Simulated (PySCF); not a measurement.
## BSiH$_{5}$O$_{2}$: geometry relaxation

- system: BSiH$_{5}$O$_{2}$, SMILES OB(O)[SiH3]
- method: PBE0-D3(BJ)/def2-SVP geometry optimisation, gas phase (PySCF 2.14.0)

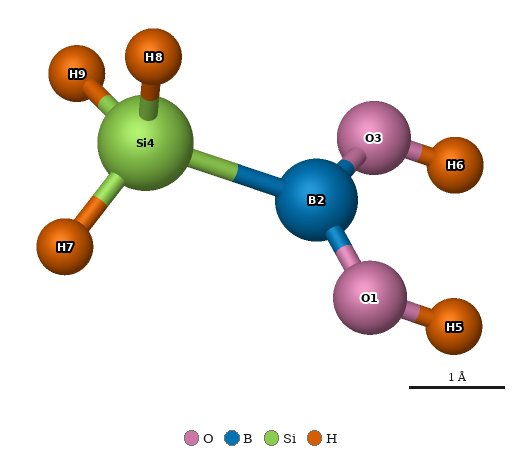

*The structure as given in the input (ball-and-stick view, seen at a tilt; atoms are numbered from 1 in the order of the input).*

Bond lengths as drawn: B–O 1.32 to 1.36 Å, B–Si 2.01 Å, H–O 0.95 to 0.98 Å and H–Si 1.45 to 1.46 Å.

### Input
```
{"job": {"xc": "PBE0", "basis": "def2-SVP", "d3": "d3bj", "grid": 2, "kind": "geom", "shake": 0.01}, "charge": 0, "multiplicity": 1}
O     -1.200087     1.149481    -0.173272
B     -0.570813     0.002630     0.029610
O     -1.237756    -1.141187     0.336361
Si     1.432437    -0.020758    -0.110300
H     -2.180883     1.172935    -0.105190
H     -2.179478    -1.106808     0.416061
H      1.945614     0.876030    -1.136534
H      2.088643     0.389175     1.133121
H      1.946571    -1.344646    -0.398407
```

The first line tells a small driver script what to run in PySCF; the rest is the geometry in Å.

Machine: 1 CPU thread, shared host.

Run as:
```bash
OMP_NUM_THREADS=1 python <driver script> task.json out
```

### What the program printed
```
step   0  E = -467.33850564  max force = 0.037139
step   1  E = -467.34321034  max force = 0.010165
step   2  E = -467.34334720  max force = 0.001828
step   3  E = -467.34335029  max force = 0.001497
step   4  E = -467.34336042  max force = 0.000223
optimisation converged
```

### Trajectory as extended XYZ (Å, eV, eV/Å), 5 frames, from step=0 to step=4
```
9
Properties=species:S:1:pos:R:3:forces:R:3 step=0 energy=-12716.92848
O    -1.2001    1.1495   -0.1733   -1.4954   1.9097  -0.3146
B    -0.5708    0.0026    0.0296   -0.1281  -1.2003   0.2778
O    -1.2378   -1.1412    0.3364    1.2290  -0.6299   0.0319
Si    1.4324   -0.0208   -0.1103   -0.2469   0.0557   0.1750
H    -2.1809    1.1729   -0.1052    0.9890  -0.1891  -0.0203
H    -2.1795   -1.1068    0.4161   -0.9525   0.2082   0.0420
H     1.9456    0.8760   -1.1365    0.1639   0.5293  -0.6181
H     2.0886    0.3892    1.1331    0.1749   0.2325   0.6547
H     1.9466   -1.3446   -0.3984    0.2660  -0.9161  -0.2285
9
Properties=species:S:1:pos:R:3:forces:R:3 step=1 energy=-12717.05650
O    -1.2095    1.1915   -0.1648    0.5227  -0.1987  -0.0126
B    -0.5760   -0.0022    0.0365    0.1492   0.2613  -0.0682
O    -1.2138   -1.1566    0.3564   -0.1859  -0.1129   0.0405
Si    1.4588   -0.0456   -0.1162   -0.1602   0.0514   0.0318
H    -2.1591    1.1561   -0.0585   -0.4850   0.0344   0.0446
H    -2.1744   -1.0898    0.4428    0.0852  -0.0047  -0.0077
H     1.9391    0.8849   -1.1852    0.0287   0.0058   0.0049
H     2.0748    0.3863    1.1821    0.0170  -0.0044  -0.0289
H     1.9535   -1.4215   -0.4241    0.0282  -0.0323  -0.0043
9
Properties=species:S:1:pos:R:3:forces:R:3 step=2 energy=-12717.06022
O    -1.2072    1.1861   -0.1640    0.0049  -0.0484   0.0097
B    -0.5721   -0.0037    0.0365   -0.0544   0.0940  -0.0141
O    -1.2179   -1.1572    0.3564   -0.0125  -0.0706   0.0150
Si    1.4567   -0.0454   -0.1160   -0.0417   0.0073   0.0010
H    -2.1670    1.1592   -0.0577    0.0588   0.0084  -0.0070
H    -2.1767   -1.0852    0.4415    0.0211   0.0097  -0.0043
H     1.9432    0.8850   -1.1830    0.0080   0.0008   0.0032
H     2.0781    0.3862    1.1786    0.0091   0.0008  -0.0034
H     1.9563   -1.4220   -0.4234    0.0068  -0.0020   0.0001
9
Properties=species:S:1:pos:R:3:forces:R:3 step=3 energy=-12717.06031
O    -1.2007    1.1886   -0.1650   -0.0770  -0.0584   0.0220
B    -0.5754   -0.0045    0.0372    0.0371   0.0107  -0.0074
O    -1.2155   -1.1628    0.3569   -0.0126   0.0377  -0.0079
Si    1.4514   -0.0456   -0.1155    0.0070  -0.0056  -0.0053
H    -2.1610    1.1716   -0.0605    0.0520   0.0079  -0.0067
H    -2.1739   -1.0936    0.4427   -0.0196   0.0023   0.0013
H     1.9399    0.8849   -1.1816    0.0033   0.0011   0.0003
H     2.0756    0.3862    1.1776    0.0060   0.0016   0.0031
H     1.9533   -1.4218   -0.4229    0.0039   0.0026   0.0006
9
Properties=species:S:1:pos:R:3:forces:R:3 step=4 energy=-12717.06058
O    -1.2030    1.1861   -0.1641   -0.0067  -0.0115   0.0042
B    -0.5744   -0.0049    0.0371   -0.0020   0.0030  -0.0011
O    -1.2186   -1.1608    0.3566    0.0030   0.0025  -0.0016
Si    1.4530   -0.0459   -0.1156    0.0023  -0.0037  -0.0015
H    -2.1622    1.1669   -0.0593    0.0055   0.0044  -0.0011
H    -2.1770   -1.0879    0.4416   -0.0057   0.0027  -0.0003
H     1.9417    0.8849   -1.1816    0.0002   0.0005   0.0003
H     2.0779    0.3861    1.1773    0.0018   0.0005   0.0009
H     1.9559   -1.4217   -0.4231    0.0015   0.0015   0.0003
```

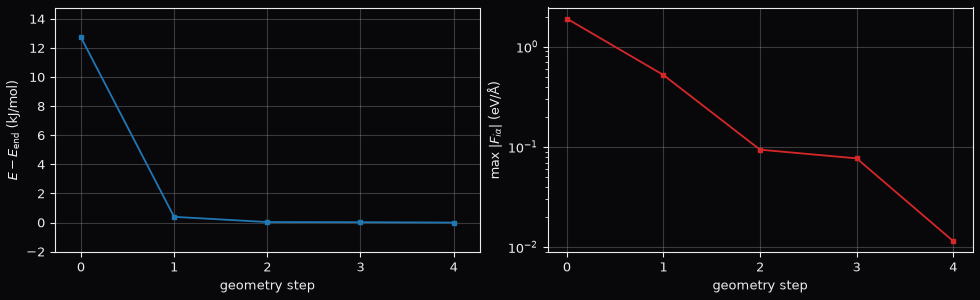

*Progress of the relaxation, step by step (steps are counted from 0).*

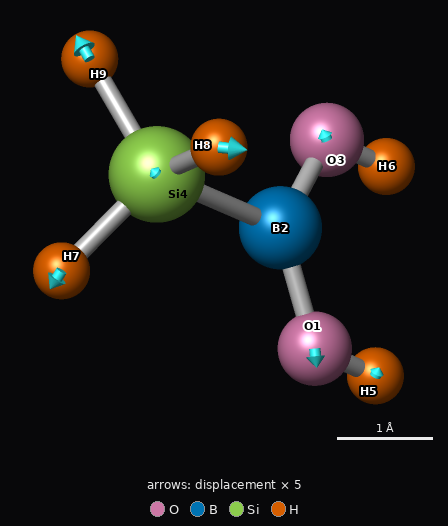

*The starting structure with the displacements as teal arrows, magnified 5 times (ball-and-stick view, seen at a tilt). The two geometries are laid on each other by the best rigid fit.*

Over 4 geometry steps the energy falls by 12.7 kJ/mol. The largest force component goes from 1.9 to 0.011 eV/Å. The largest moves after the best rigid fit, 0.062 Å, are those of H8 and H9. By element the largest moves are H 0.062 Å, O 0.041 Å, Si 0.019 Å, B 0.011 Å. Distances before and after: Si4–H9 1.449 → 1.497 Å, Si4–H7 1.456 → 1.497 Å, O1–B2 1.324 → 1.362 Å, B2–Si4 2.008 → 2.034 Å. Among the angles that change: B2–O1–H5 119.0° → 115.2°, B2–O3–H6 118.5° → 115.3°, B2–Si4–H8 112.6° → 110.2°. (Atoms are counted from 1 in the order of the input.)

### Key numbers

- outcome: converged
- total energy: −467.343360 hartree
- dipole moment: 3.72 D
- point group: C1
- wall time: 15 s
- peak memory: 0.43 GiB

Hardware: one thread of AMD EPYC 7R43. The machine was shared with other jobs.
